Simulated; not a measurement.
# Scatterers in a linear Ag chain, part 2 of 5

Which defect blocks the current most, and in which spin?

DFT PBEsol, plane waves, PAW; relaxation of a chain's period (the session's first sound run).

So far. Step 2 (Relaxation of atoms and period): The cell's length comes to 2.596 Å with no moment.

## 3. Bands of the perfect wire

This step: DFT PBEsol, plane waves, PAW; channels and complex bands of a perfect chain.

At the relaxed period the Bloch states of the perfect chain are found at each energy: those that move forward count the open channels, and those that decay describe how a disturbance dies away inside the wire itself. An energy step of 0.035 eV is under the 0.039 eV that the program asks for its thermal average at 300 K.

File input.yaml:

```yaml
crystal:
  lattice:
    - [7.5, 0.0, 0.0]
    - [0.0, 7.5, 0.0]
    - [0.0, 0.0, 2.5958089705]
  atoms:
    - { symbol: Ag, position: [0.5, 0.5, 0.0] }
kpoints:
  mp_grid: { grid: [1, 1, 31] }
scf:
  occupations: { method: fermi_dirac, width: 0.05 }
hamiltonian:
  xc: pbesol
output:
  transmission:
    e_range: [-2, 2]
    de: 0.035
    kmesh: [1, 1]
    reduced_basis: true
    leads: [[0, 0]]
```

Started as:

```console
dft run input.yaml --threads 4 --pin off --max-ram 8192MiB --backend cpu --events-out ev --progress --plain --runs-dir out
```

Numbers of over 12 decimals in the logs are rounded to 6 here.

Log:

```text
[...]
Crystal: 1 atoms, lattice volume = 146.014 Å³
Basis set: ecut = 420 eV, 2857 PW (Γ)
Bands: 14, of which v1, the nominal top of the filled ones, is band 10 counted from 1 (9 counted from 0)
Symmetry: 16 space group operations
[...]
k-points: 16 of 31
[...]
SCF iter   1: F=—  HF=-7520.501748 eV  |F-HF|=—  |Δ(HF+E_count)|=         —  Δρ=1.11e-3  dr2=1.80e-3  ethr=1.77e-3  ⟨swp⟩=5.2  Hψ=1135  notcnv=0
[...]
SCF iter   6: F=-7520.504264 eV  HF=-7520.504264 eV  |F-HF|=2.90e-9  |Δ(HF+E_count)|=   4.68e-8  Δρ=9.47e-7  dr2=1.61e-9  ethr=2.46e-10  ⟨swp⟩=2.8  Hψ=701  notcnv=0
SCF 1 converged in 6 iterations: F = -7520.504264 eV  dr2 = 1.61e-9
[...]
transmission: 4 of 24 steps passed
transmission: 8 of 24 steps passed
[...]
transmission: 24 of 24 steps passed
SCF converged after 6 iterations
Free energy (F): -7520.504264 eV
[...]
Internal energy: -7520.500383 eV  (E = F + TS)
E sigma→0 (E₀):  -7520.502323 eV
Entropy (-TS):   -0.003881 eV (-3.881 meV/atom)
Fermi energy:    -2.642375 eV
[...]
--- Band table (eV; the first three rows and the last of 16) ---
  k-point 0: bands = [... 6 lower, -5.4658, -4.4741, -4.4741, -3.8082, 0.6993, 0.6993, 2.2477, 3.4582]
  k-point 1: bands = [... 6 lower, -5.4621, -4.5013, -4.5013, -3.7913, 0.7366, 0.7366, 2.2698, 3.4805]
  k-point 2: bands = [... 6 lower, -5.4513, -4.5801, -4.5801, -3.7404, 0.8462, 0.8462, 2.3364, 3.5473]
  k-point 15: bands = [... 6 lower, -5.0990, -5.0985, -4.2802, 1.2355, 3.5326, 6.0654, 6.0654, 7.3563]
--- Transmission ---
  basis      : 497 plane waves across, 4 finite elements along
  points     : 1, standing for a mesh of 1 x 1
  filling    : by the input's occupations and mesh, since the crystals that have channels conduct as metals do. If one of these is a semiconductor, that mesh has misplaced its level
  energies   : 115 from -2.000000 to 1.990000 eV about the Fermi level, 0.035000 eV apart; the leads are filled to 0.000000 eV, and channels, transmission and decay are at -0.005000 eV
  crystal 0  : Ag1, at the sites [0, 0], period 2.5958 Å: whole cells are its period
    offset         : up to 0.0000 Å between an atom of the period and one for which it stands
    filled         : 31.2 meV over the level at which it is neutral
    channels       : 1.000000e0 a spin
    conductance    : 1.3774e14 S/m² at 300 K; may be off by some 0.0 % by where its bands' edges are placed, 0.0 % from the distance to neutral
```

Elapsed: 5.3 s, on 4 threads of Intel Xeon 6975P-C (Granite Rapids), shared host; peak memory 0.5 GiB.

The column dr2 measures how far the density is from self-consistency, as an energy; F and HF (Harris–Foulkes) agree once it is small.

Numbers from this step:

```
energy at zero smearing                                  : -7520.5023 eV
channels at the energy nearest the Fermi level, one spin : 1
conductance of the lead as this run defines it           : 1.0000 G₀
band gap                                                 : 0 eV
```

Table of open channels of the lead, one spin by energy, zero at the Fermi level:

| energy (eV) | open channels of the lead, one spin |
| --- | --- |
| -2.0000 | 3 |
| -1.7550 | 1 |
| -1.5100 | 0 |
| -1.2650 | 0 |
| -0.9850 | 1 |
| -0.7400 | 1 |
| -0.4950 | 1 |
| -0.2500 | 1 |
| -0.0050 | 1 |
| 0.2400 | 1 |
| 0.4850 | 1 |
| 0.7650 | 1 |
| 1.0100 | 1 |
| 1.2550 | 1 |
| 1.5000 | 1 |
| 1.7450 | 1 |

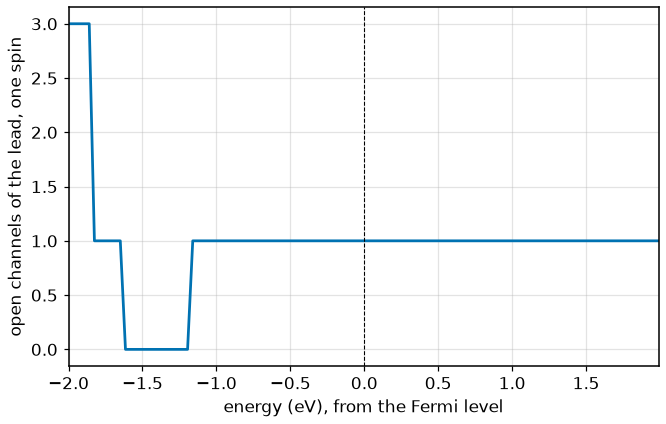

Open channels of the lead, one spin, plotted against energy.

The slowest values at each energy, most degenerate partners merged, listed up to 1.5 1/Å. The Im kz of the slowest decaying states by energy, zero at the Fermi level:

| energy (eV) | decay 1 (Å⁻¹) | decay 2 (Å⁻¹) | decay 3 (Å⁻¹) | decay 4 (Å⁻¹) |
| --- | --- | --- | --- | --- |
| -2.000 | 0.560 | 0.719 | 0.719 | 1.38 |
| -1.510 | 0.165 | 0.254 | 0.357 | 0.928 |
| -0.985 | 0.379 | 0.384 | 1.06 | 1.06 |
| -0.495 | 0.440 | 0.509 | 1.14 | 1.14 |
| -0.005 | 0.473 | 0.603 | 1.16 | 1.21 |
| 0.485 | 0.486 | 0.678 | 1.10 | 1.20 |
| 1.010 | 0.481 | 0.740 | 1.04 | 1.15 |
| 1.500 | 0.458 | 0.787 | 0.969 | 1.11 |

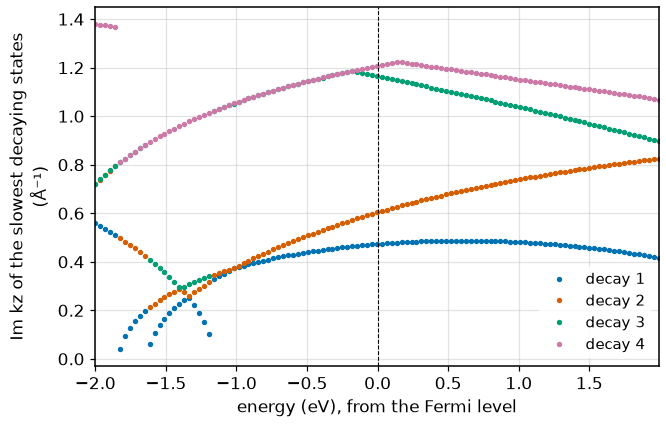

Im kz of the slowest decaying states against energy.

By hand: the program gives 1.3774 × 10^14 S/m² over the cell's cross-section of 56.25 Å² = 5.625 × 10^-19 m², so one cell conducts 7.748 × 10^-5 S. Divided by G0 = 2e²/h = 7.748 × 10^-5 S this is 1.000 G0, a resistance of 12.9 kΩ.

At the computed energy nearest the Fermi level there are 1 channel a spin, and the thermal average gives 1.000 G₀.

## 4. Relaxation of the scattering region, 12 atoms, spin none, defect one Ag replaced by K

This step: DFT PBEsol, plane waves, PAW; relaxation of a junction in a chain, ends held.

System of this step: linear Ag chain, one Ag replaced by K. The cell holds 12 atoms: 11 Ag and 1 K. Its edges and angles: a = 7.500 Å, b = 7.500 Å, c = 32.194 Å, α = 90.0°, β = 90.0°, γ = 90.0°. Regions: held atoms, 7 atoms (7 Ag); free atoms, 5 atoms (4 Ag and 1 K). Vacuum lies along a and b. The structure's axis is c.

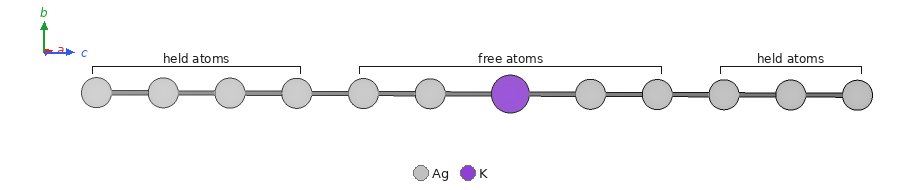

The cell of this step (silver light grey, potassium purple).

5 atoms at the defect are free to relax, while 7 stay where the perfect chain has them, so that the ends still repeat as a lead.

File input.yaml:

```yaml
crystal:
  lattice:
    - [7.5, 0.0, 0.0]
    - [0.0, 7.5, 0.0]
    - [0.0, 0.0, 32.1937076455]
  atoms:
    - { symbol: Ag, position: [0.5, 0.5, 0.0] }
    - { symbol: Ag, position: [0.5, 0.5, 0.080630942] }
    - { symbol: Ag, position: [0.5, 0.5, 0.161261884] }
    - { symbol: Ag, position: [0.5, 0.5, 0.241892826] }
    - { symbol: Ag, position: [0.5, 0.5, 0.322523768] }
    - { symbol: Ag, position: [0.5, 0.5, 0.403154709] }
    - { symbol: K, position: [0.5, 0.5, 0.5] }
    - { symbol: Ag, position: [0.5, 0.5, 0.596845291] }
    - { symbol: Ag, position: [0.5, 0.5, 0.677476232] }
    - { symbol: Ag, position: [0.5, 0.5, 0.758107174] }
    - { symbol: Ag, position: [0.5, 0.5, 0.838738116] }
    - { symbol: Ag, position: [0.5, 0.5, 0.919369058] }
kpoints:
  mp_grid: { grid: [1, 1, 2] }
scf:
  occupations: { method: fermi_dirac, width: 0.05 }
hamiltonian:
  xc: pbesol
relax:
  constraints: [{ sites: [0, 1, 2, 3, 9, 10, 11] }]
  f_tol: 0.03
  max_steps: 40
```

Log:

```text
[...]
Crystal: 12 atoms, lattice volume = 1810.896 Å³
Basis set: ecut = 420 eV, 35491 PW (Γ), exchange–correlation on 108×108×432 points (8 copies of the dense FFT grid, shifted against one another)
Bands: 131, of which v1, the nominal top of the filled ones, is band 109 counted from 1 (108 counted from 0)
Symmetry: 16 space group operations
[...]
k-points: 2
[...]
SCF iter   1: F=—  HF=-84241.892419 eV  |F-HF|=—  |Δ(HF+E_count)|=         —  Δρ=1.88e-3  dr2=1.81e-1  ethr=1.77e-3  ⟨swp⟩=7.5  Hψ=1095  notcnv=0  defer=9
[...]
SCF iter   6: F=-84241.878116 eV  HF=-84241.878115 eV  |F-HF|=1.28e-6  |Δ(HF+E_count)|=   1.55e-5  Δρ=1.17e-5  dr2=3.39e-6  ethr=1.03e-8  ⟨swp⟩=3.0  Hψ=971  notcnv=0
SCF 1 converged in 6 iterations: F = -84241.878116 eV  dr2 = 3.39e-6
[...]
relax step   1: F+E_penalty+E_count = -84241.87811638 eV  Δ(F+E_penalty+E_count) = +0.000e0 eV  max|allowed force component| = 7.917e-2 eV/Å  Δτ_max = 0.0000 Å  (6 SCF iters, dr2 threshold 2.25e-5 eV, accepted)
[...]
SCF iter   5: F=-84241.878773 eV  HF=-84241.878773 eV  |F-HF|=1.52e-8  |Δ(HF+E_count)|=   1.43e-7  Δρ=1.77e-6  dr2=5.10e-8  ethr=4.59e-11  ⟨swp⟩=4.5  Hψ=831  notcnv=0
SCF 2 converged in 5 iterations: F = -84241.878773 eV  dr2 = 5.10e-8
relax step   2: F+E_penalty+E_count = -84241.87877285 eV  Δ(F+E_penalty+E_count) = -6.565e-4 eV  max|allowed force component| = 3.725e-3 eV/Å  Δτ_max = 0.0091 Å  (5 SCF iters, accepted)
SCF converged after 5 iterations
Free energy (F): -84241.878773 eV
[...]
Internal energy: -84241.849387 eV  (E = F + TS)
E sigma→0 (E₀):  -84241.864080 eV
Entropy (-TS):   -0.029386 eV (-2.449 meV/atom)
Fermi energy:    -2.367851 eV
[...]
--- Forces (eV/Å), atoms counted from 1 ---
  atom   1  Ag     0.00000000     0.00000000     0.00000000
  atom   2  Ag    -0.00000000    -0.00000000    -0.00090923
  atom   3  Ag     0.00000000     0.00000000     0.00630509
  atom   4  Ag    -0.00000000     0.00000000     0.02590407
  atom   5  Ag     0.00000000    -0.00000000     0.00046185
  atom   6  Ag     0.00000000     0.00000000    -0.00372478
  atom   7  K      0.00000000     0.00000000     0.00000000
  atom   8  Ag     0.00000000     0.00000000     0.00372478
  atom   9  Ag     0.00000000    -0.00000000    -0.00046185
  atom  10  Ag    -0.00000000     0.00000000    -0.02590407
  atom  11  Ag     0.00000000     0.00000000    -0.00630509
  atom  12  Ag    -0.00000000    -0.00000000     0.00090923
  max |Σ_I F_I| component: 3.69e-18 eV/Å
--- Relaxed structure (2 steps of the walk, 2 accepted, 0 SCFs on fresh bases) ---
  F+E_penalty+E_count = -84241.87877285 eV   max|allowed force component| = 3.725e-3 eV/Å
  atoms:
    - { symbol: Ag, position: [0.5, 0.5, 0.0] }
    - { symbol: Ag, position: [0.5, 0.5, 0.080630942] }
    - { symbol: Ag, position: [0.5, 0.5, 0.161261884] }
    - { symbol: Ag, position: [0.5, 0.5, 0.241892826] }
    - { symbol: Ag, position: [0.5, 0.5, 0.322807] }
    - { symbol: Ag, position: [0.5, 0.5, 0.403207] }
    - { symbol: K, position: [0.5, 0.5, 0.5] }
    - { symbol: Ag, position: [0.5, 0.5, 0.596793] }
    - { symbol: Ag, position: [0.5, 0.5, 0.677193] }
    - { symbol: Ag, position: [0.5, 0.5, 0.758107174] }
    - { symbol: Ag, position: [0.5, 0.5, 0.838738116] }
    - { symbol: Ag, position: [0.5, 0.5, 0.919369058] }
```

It took 6.4 s on 4 threads; peak memory 2.4 GiB.

Step by step:

```
step  energy less that of the first step (eV)  largest force component (eV/Å)
   1                                   0.0000                          0.0792
   2                                  -0.0007                          0.0037
```

The run keeps the 16 symmetry operations that it works with, so distortions that break them were not tested.

Numbers from this step:

| Item | Value |
| --- | --- |
| energy at zero smearing | -84241.8641 eV |

The largest force component on a free atom ends at 0.004 eV/Å, under the limit of 0.03. K ends nearest to Ag at 3.12 Å and Ag at 3.12 Å.

(Continued in part 3 of 5.)

[Logs are printed without paths, hosts, clocks, repeated set-up lines and the standing remarks that a program may print on its own settings, such as how far it seeks lower states.]

[Hosts, paths, dates, database ids (printed as entryN), source tags and the programs' standing remarks are cut or masked in the printed files.]
